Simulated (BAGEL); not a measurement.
# SiNH5 (SMILES [SiH3]N) at HF/6-31G(d) (density fitting with cc-pvqz-jkfit, spherical functions)

What is the energy change on altering one bond length of SiNH5 at HF/6-31G* (density fitting with cc-pvqz-jkfit, spherical functions)? 

The calculation is run with BAGEL 1.2.2.

1 further run of the same task is left out (set aside as unsound or not needed).

### 1 The molecule

SiNH5 has 7 atoms, charge 0, and is taken as a singlet. As SMILES, `[SiH3]N`. The shape is that of a PBE0-D4/def2-TZVP optimisation.

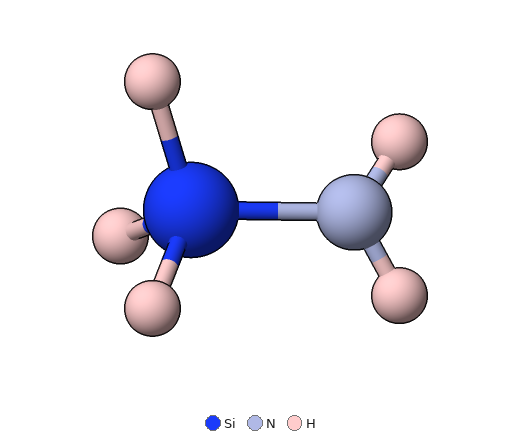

Viewed from a chosen angle; silicon blue, nitrogen light blue, hydrogen pink.

### 2 A single-point energy at HF/6-31G(d) (density fitting with cc-pvqz-jkfit, spherical functions)

Input file input.json:

```json
{ "bagel" : [

{
  "title" : "molecule",
  "basis" : "6-31gs.json",
  "df_basis" : "cc-pvqz-jkfit",
  "angstrom" : true,
  "geometry" : [
    { "atom" : "Si", "xyz" : [   -0.413010,   -0.292700,   -0.422350 ] },
    { "atom" : "N", "xyz" : [    0.611760,    0.348670,    0.801280 ] },
    { "atom" : "H", "xyz" : [   -0.018320,   -1.706330,   -0.653330 ] },
    { "atom" : "H", "xyz" : [   -1.813170,   -0.217090,    0.068940 ] },
    { "atom" : "H", "xyz" : [   -0.367930,    0.402730,   -1.743970 ] },
    { "atom" : "H", "xyz" : [    0.391580,    1.238230,    1.219480 ] },
    { "atom" : "H", "xyz" : [    1.609100,    0.226510,    0.729930 ] }
  ]
},
{
  "title" : "hf"
},
{
  "title" : "print",
  "file" : "orbitals.molden",
  "orbitals" : true
}

]}
```

The basis set 6-31G* is read from a file made from the Basis Set Exchange's data (not shown).

Command:

```console
$ BAGEL_NUM_THREADS=1 BAGEL input.json > input.out
```

The program printed:

```text
* using 1 threads per process

  ===============================================================
  ===============================================================

  *** Geometry ***

  { "atom" : "Si", "xyz" : [     -0.780476,     -0.553123,     -0.798126 ] },
  { "atom" : "N", "xyz" : [      1.156059,      0.658891,      1.514200 ] },
  { "atom" : "H", "xyz" : [     -0.034620,     -3.224496,     -1.234615 ] },
  { "atom" : "H", "xyz" : [     -3.426395,     -0.410241,      0.130278 ] },
  { "atom" : "H", "xyz" : [     -0.695287,      0.761049,     -3.295626 ] },
  { "atom" : "H", "xyz" : [      0.739979,      2.339916,      2.304483 ] },
  { "atom" : "H", "xyz" : [      3.040758,      0.428042,      1.379368 ] },

  Number of auxiliary basis functions:      509

  Since a DF basis is specified, we compute 2- and 3-index integrals:
    o Being stored without compression. Storage requirement is 0.007 GB

  Number of basis functions:       42
  Number of electrons      :       26

    * METHOD: MOLECULE                             0.24

  *** RHF ***

  === Nuclear Repulsion ===
    64.8398447588

      * DIIS with orbital gradients will be used.

  === RHF iteration (6-31gs.json) ===
      0       -346.14745025          0.03106632           0.02
      1       -346.24235061          0.01706718           0.02
      2       -346.28117018          0.00208280           0.02
      3       -346.28196086          0.00015784           0.02
      4       -346.28196767          0.00003624           0.02
      5       -346.28196814          0.00000861           0.02
      6       -346.28196818          0.00000306           0.02
      7       -346.28196818          0.00000063           0.02
      8       -346.28196818          0.00000017           0.02
      9       -346.28196818          0.00000005           0.02
     10       -346.28196818          0.00000002           0.02
     11       -346.28196818          0.00000000           0.02
    * SCF iteration converged.

    * Permanent dipole moment:
           (   -0.369515,    -0.417668,    -0.055818) a.u.

    * METHOD: HF                                   0.33

    * METHOD: PRINT                                0.01

  ===============================================================
```

Wall time 1.1 s (1 thread of AMD EPYC 7R43 (Zen 3), shared host); peak memory 0.081 GiB.

### 3 The distorted shape at the same level

Input file input.json:

```json
{ "bagel" : [

{
  "title" : "molecule",
  "basis" : "6-31gs.json",
  "df_basis" : "cc-pvqz-jkfit",
  "angstrom" : true,
  "geometry" : [
    { "atom" : "Si", "xyz" : [   -0.236860,   -1.004374,   -0.756922 ] },
    { "atom" : "N", "xyz" : [    0.787910,   -0.363004,    0.466708 ] },
    { "atom" : "H", "xyz" : [    0.157830,   -2.418004,   -0.987902 ] },
    { "atom" : "H", "xyz" : [   -1.637020,   -0.928764,   -0.265632 ] },
    { "atom" : "H", "xyz" : [   -0.191780,   -0.308944,   -2.078542 ] },
    { "atom" : "H", "xyz" : [    0.391580,    1.238230,    1.219480 ] },
    { "atom" : "H", "xyz" : [    1.785250,   -0.485164,    0.395358 ] }
  ]
},
{
  "title" : "hf"
},
{
  "title" : "print",
  "file" : "orbitals.molden",
  "orbitals" : true
}

]}
```

The basis set 6-31G* is read from a file made from the Basis Set Exchange's data (not shown).

Command:

```console
$ BAGEL_NUM_THREADS=1 BAGEL input.json > input.out
```

The program printed:

```text
* using 1 threads per process

  ===============================================================
  ===============================================================

  *** Geometry ***

  { "atom" : "Si", "xyz" : [     -0.447601,     -1.897992,     -1.430375 ] },
  { "atom" : "N", "xyz" : [      1.488934,     -0.685978,      0.881950 ] },
  { "atom" : "H", "xyz" : [      0.298255,     -4.569365,     -1.866864 ] },
  { "atom" : "H", "xyz" : [     -3.093519,     -1.755110,     -0.501972 ] },
  { "atom" : "H", "xyz" : [     -0.362412,     -0.583820,     -3.927875 ] },
  { "atom" : "H", "xyz" : [      0.739979,      2.339916,      2.304483 ] },
  { "atom" : "H", "xyz" : [      3.373634,     -0.916827,      0.747118 ] },

  Number of auxiliary basis functions:      509

  Since a DF basis is specified, we compute 2- and 3-index integrals:
    o Being stored without compression. Storage requirement is 0.007 GB

  Number of basis functions:       42
  Number of electrons      :       26

    * METHOD: MOLECULE                             0.28

  *** RHF ***

  === Nuclear Repulsion ===
    62.3540150316

      * DIIS with orbital gradients will be used.

  === RHF iteration (6-31gs.json) ===
      0       -345.90411827          0.03629621           0.02
      1       -345.98752881          0.03005227           0.02
      2       -346.11295532          0.00276853           0.02
      3       -346.11539295          0.00057737           0.02
      4       -346.11554459          0.00018206           0.02
      5       -346.11556249          0.00005362           0.02
      6       -346.11556414          0.00002489           0.02
      7       -346.11556472          0.00001540           0.02
      8       -346.11556500          0.00000729           0.02
      9       -346.11556505          0.00000330           0.02
     10       -346.11556506          0.00000081           0.02
     11       -346.11556506          0.00000024           0.02
     12       -346.11556506          0.00000008           0.02
     13       -346.11556506          0.00000003           0.02
     14       -346.11556506          0.00000002           0.02
     15       -346.11556506          0.00000001           0.02
    * SCF iteration converged.

    * Permanent dipole moment:
           (   -0.377984,    -0.345309,     0.009644) a.u.

    * METHOD: HF                                   0.44

    * METHOD: PRINT                                0.01

  ===============================================================
```

It took 1.3 s on 1 thread of AMD EPYC 7R43 (Zen 3), shared host; peak memory 0.081 GiB.

### 4 Outcome

Level: HF/6-31G* (density fitting with cc-pvqz-jkfit, spherical functions).

| quantity | value |
| --- | --- |
| first shape: total energy | -346.28197 Eh |
| first shape: dipole moment | 1.42 D |
| first shape: HOMO energy | -10.76 eV |
| first shape: LUMO energy | 4.03 eV |
| first shape: HOMO–LUMO gap | 14.79 eV |
| distorted shape: total energy | -346.11557 Eh |
| distorted shape: dipole moment | 1.30 D |
| distorted shape: HOMO energy | -10.61 eV |
| distorted shape: LUMO energy | 0.99 eV |
| distorted shape: HOMO–LUMO gap | 11.60 eV |
| energy change with the N2–H6 bond stretched from 1.007 to 1.813 Å | 4.528 eV |

In words: With the N2–H6 bond stretched from 1.007 to 1.813 Å the energy rises by 4.53 eV (437 kJ/mol). The first shape isn't relaxed at this level, so the change isn't measured from a minimum. A restricted reference can't describe the breaking bond well at this length.
